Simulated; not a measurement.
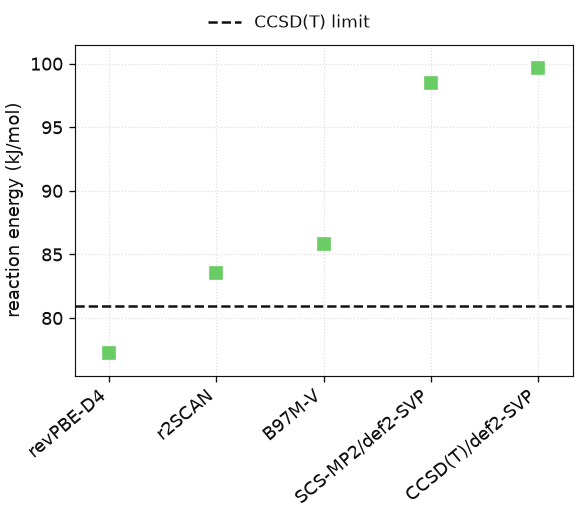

Electronic reaction energy of AlBH₃SOF ([OH][AlH][S]BF) + AsH₃ ([AsH3]) → BAsH₃F (FB[AsH2]) + AlH₃SO ([OH][AlH][SH]) (SMILES in brackets) at several levels (functionals in def2-TZVPP unless a basis is named), isolated molecules at PBE0-D4 triple-zeta geometries, minima by their frequencies, no zero-point or thermal terms. The line is frozen-core CCSD(T) at the basis limit (MP2 extrapolated from triple and quadruple zeta, plus CCSD(T) less MP2 in a smaller set). No dispersion term is added to r2SCAN. The distance of SCS-MP2/def2-SVP and CCSD(T)/def2-SVP to the limit includes basis error.

> Which level comes closest to the line (CCSD(T) limit), and which misses most?

Closest r2SCAN (83.6 kJ/mol), against 80.9 kJ/mol; farthest CCSD(T)/def2-SVP (99.7 kJ/mol).

> What do zero-point energy and temperature add?

Zero-point change −0.2 kJ/mol; at 298.15 K and 1 bar the CCSD(T) limit plus thermal terms gives an enthalpy of reaction of 80.8 and a free energy of 71.6 kJ/mol (harmonic PBE0-D4 modes, ideal gas).

Caveats: no scalar relativity up to krypton; outer-core shells are correlated without core-valence functions, which makes the correlated values less sure; one conformer of each flexible molecule.
